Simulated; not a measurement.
## Single-point calculation, with input and output: CuCl3 (part 1 of 3)

CuCl3 (Pm-3m, 4 atoms in the cell), computed with DFT LDA+U, spin-orbit coupling, plane waves, PAW, Ueff = 6 eV on Cu atom 1 d.

The structure was built on a prototype by a generator; it need not be a known phase. It belongs to a series of runs on one base structure; here: spin-orbit coupling, direction held.

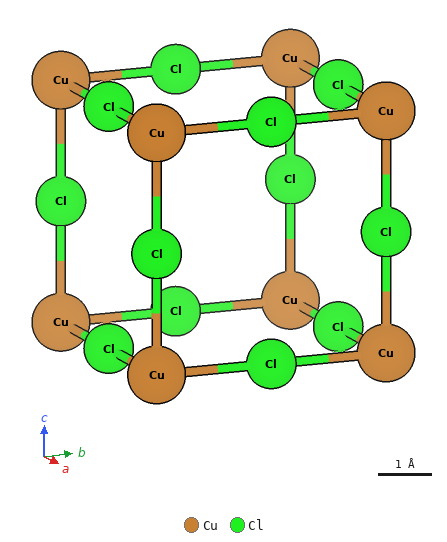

The structure as given in the input (ball-and-stick view of the cell of the calculation, seen slightly off an axis). An atom can appear more than once, as a periodic image. Near neighbours in the periodic cell (some may lie outside the picture): Cu has 6 Cl at 2.37 Å; Cl has 2 Cu at 2.37 Å.

Key numbers

| quantity | value |
| --- | --- |
| outcome | converged |
| space group (tolerance 0.01 Å) | Pm-3m (221) |
| electrons treated | 40 |
| free energy | −9687.4025 eV |
| Fermi energy | 0.916 eV |
| gap on the k-point mesh | none (metallic) |
| net moment of the cell | 0.58 μB |
| integrated absolute moment | 0.58 μB |
| pressure | −4.05 GPa |
| largest force (length of the vector) | under 0.001 eV/Å |
| hardware | 2 threads of Arm Neoverse V2, 112 GiB of memory available, shared host |
| wall time | 49 s (CPU time 97 s) |
| peak memory | 0.68 GiB |

Remarks

Notes on the run: the typed occupations were not kept; the SCF threshold is looser than advised for the printed stress.

Input file
```yaml
crystal:
  lattice:
    - [4.73112673, 0.0, 0.0]
    - [0.0, 4.73112673, 0.0]
    - [0.0, 0.0, 4.73112673]
  atoms:
    - { symbol: Cu, position: [0.0, 0.0, 0.0], spin: 2.0, spin_axis: [0.0, 0.0, 1.0] }
    - { symbol: Cl, position: [0.5, 0.0, 0.0] }
    - { symbol: Cl, position: [0.0, 0.0, 0.5] }
    - { symbol: Cl, position: [0.0, 0.5, 0.0] }
basis:
  ecutwfc: 420
  ecutrho_ratio: 4
kpoints:
  mp_grid: { grid: [4, 4, 4] }
hamiltonian:
  xc: lda
  hubbard:
    sites:
      - { site: 0, l: d, u_eff: 6.0, starting_ns: [{ occupation_matrix: s0 }] }
    occupation_matrices:
      s0:
        spinor_matrix:
          - [[0.97, 0.0], [0.0, 0.0], [0.0, 0.0], [0.0, 0.0], [0.0, 0.0], [0.0, 0.0], [0.0, 0.0], [0.0, 0.0], [0.0, 0.0], [0.0, 0.0]]
          - [[0.0, 0.0], [0.97, 0.0], [0.0, 0.0], [0.0, 0.0], [0.0, 0.0], [0.0, 0.0], [0.0, 0.0], [0.0, 0.0], [0.0, 0.0], [0.0, 0.0]]
          - [[0.0, 0.0], [0.0, 0.0], [0.97, 0.0], [0.0, 0.0], [0.0, 0.0], [0.0, 0.0], [0.0, 0.0], [0.0, 0.0], [0.0, 0.0], [0.0, 0.0]]
          - [[0.0, 0.0], [0.0, 0.0], [0.0, 0.0], [0.97, 0.0], [0.0, 0.0], [0.0, 0.0], [0.0, 0.0], [0.0, 0.0], [0.0, 0.0], [0.0, 0.0]]
          - [[0.0, 0.0], [0.0, 0.0], [0.0, 0.0], [0.0, 0.0], [0.97, 0.0], [0.0, 0.0], [0.0, 0.0], [0.0, 0.0], [0.0, 0.0], [0.0, 0.0]]
          - [[0.0, 0.0], [0.0, 0.0], [0.0, 0.0], [0.0, 0.0], [0.0, 0.0], [0.02, 0.0], [0.0, 0.0], [0.0, 0.0], [0.0, 0.0], [0.0, 0.0]]
          - [[0.0, 0.0], [0.0, 0.0], [0.0, 0.0], [0.0, 0.0], [0.0, 0.0], [0.0, 0.0], [0.97, 0.0], [0.0, 0.0], [0.0, 0.0], [0.0, 0.0]]
          - [[0.0, 0.0], [0.0, 0.0], [0.0, 0.0], [0.0, 0.0], [0.0, 0.0], [0.0, 0.0], [0.0, 0.0], [0.97, 0.0], [0.0, 0.0], [0.0, 0.0]]
          - [[0.0, 0.0], [0.0, 0.0], [0.0, 0.0], [0.0, 0.0], [0.0, 0.0], [0.0, 0.0], [0.0, 0.0], [0.0, 0.0], [0.02, 0.0], [0.0, 0.0]]
          - [[0.0, 0.0], [0.0, 0.0], [0.0, 0.0], [0.0, 0.0], [0.0, 0.0], [0.0, 0.0], [0.0, 0.0], [0.0, 0.0], [0.0, 0.0], [0.97, 0.0]]
    ns_hold: { iters: 8 }
scf:
  occupations: { method: gaussian, width: 0.05 }
  lower_state_search: "off"
  max_iter: 150
output:
  forces: true
  stress: true
  eigenvalues: true
  populations: true
  hubbard: { sites: [{ site: 0, l: d }] }
magnetization:
  noncollinear: true
  spin_orbit: true
  spin_locking: { lock_directions: true }
```

Launched with:
```bash
dft run input.yaml --threads 2 --pin off --max-ram 3072MiB --backend cpu --events-out ev --progress --plain --runs-dir out
```

Log
```
Warning: output.stress: scf.convergence.dr2_threshold = 1e-7 eV (the SCF's general default) is looser than the 4e-10 eV advised for a printed stress (1e-10 eV for each atom of the cell: 4). What an SCF threshold leaves in a stress goes as its square root, and in the free energy as the threshold itself, and one threshold admits the most on a small cell: of the crystals measured, under no hybrid functional and no lock of the moments, on runs that ended without the residual-converged pass, on stresses that held no estimate of that error, the worst erred by over 100 MPa in a component at 1e-7 eV an atom and by under 5 at 1e-10. Set scf.convergence.dr2_threshold to 4e-10 eV or tighter. The threshold is an SCF's pass mark: one that does not reach it within its budget of iterations ends unconverged, or closes short of it on a stop that the run arms, and scf.convergence.dr2_threshold's page says what that costs each kind of run
Warning: output.stress: the lock of the moments that magnetization.spin_locking holds to the close lets an SCF meet its threshold on dr2 anywhere within the lock's freeze window, and the stress can move with the moments there: no threshold on dr2 bounds that. The window is the square root of the freeze energy over magnetization.spin_locking.lambda. Set magnetization.spin_locking.freeze_energy_tol to 1e-7 of magnetization.spin_locking.lambda or tighter (1e-7 eV at magnetization.spin_locking.lambda's default), and hold the SCF's own gates tight with it: the threshold on dr2 and, on a non-collinear run, whose gate on the magnetisation can be let go, scf.convergence.magnetization_residual_energy_tol, under 2e-7 eV over the cell's volume in cubic angstroms (a run under these bars is not thereby shown to hold its stress)
Cu: projections on atomic orbitals take those of the free atom [Ne] 3s2 3p6 3d10 4s1, of charge +0.00 (hamiltonian.pseudopotentials.projection_atoms); the dataset's partial waves leave at most 2.0e-9 of an orbital's norm unspanned inside its sphere
Cl: projections on atomic orbitals take those of the free atom [Ne] 3s2 3p5, of charge +0.00 (hamiltonian.pseudopotentials.projection_atoms); the dataset's partial waves leave at most 1.4e-11 of an orbital's norm unspanned inside its sphere
Engine: dft, aarch64-unknown-linux-gnu
Pseudopotentials: kind: paw_fr
Pseudopotential: Cu, paw_fr, valence charge 19, recommended cutoff 420 eV (normal), Cu.paw#standard-fr
Pseudopotential: Cl, paw_fr, valence charge 7, recommended cutoff 420 eV (normal), Cl.paw#standard-fr
Functional definition: SPW92
  exchange = slater_x
  correlation = pw_c
Crystal: 4 atoms, lattice volume = 105.899 Å³
Basis set: ecut = 420 eV, 2103 PW (Γ)
Bands: 48, of which v1, the nominal top of the filled ones, is band 40 counted from 1 (39 counted from 0)
Symmetry: 8 space group operations + 8 with time reversal
Magnetic group: BNS 123.345 (UNI 1005), of the structure as read, at distance tolerance 4.7e-5 Å
k-points: 18 of 64
Projection manifold: j_resolved (fully-relativistic pseudo-atomic orbitals)
Non-local potential: Cu, projectors of the file, l = 0: 3, l = 1: 4, l = 2: 6, l = 3: 2
Non-local potential: Cl, projectors of the file, l = 0: 2, l = 1: 4, l = 2: 4
PAW form: soft (Blöchl's): semilocal exchange-correlation on the pseudo side does not see the compensation charge
PAW frozen core: Cu, regenerated for the run's functional, and the local potential with it (the file was generated under x = pbe(κ = 0.804, μ = 0.2195149727645171), c = pbe(β = 0.06672455060314922))
PAW frozen core: Cl, regenerated for the run's functional, and the local potential with it (the file was generated under x = pbe(κ = 0.804, μ = 0.2195149727645171), c = pbe(β = 0.06672455060314922))
PAW one-centre angular grid: Cu, 590 points (default); XC on 64 Gauss nodes
PAW one-centre angular grid: Cl, 110 points (default); XC on 64 Gauss nodes
Initial density: superposition of atomic densities (chi_scale 0.1, normalization cell, long waves kept (reshape's long-wave potential 0.02 eV rms))
Starting moments: Σ|m| = 2 μB on 1 of 4 sites
Initial wavefunctions: pseudopotential atomic-orbital guess
Functional: x = slater, c = lda
```
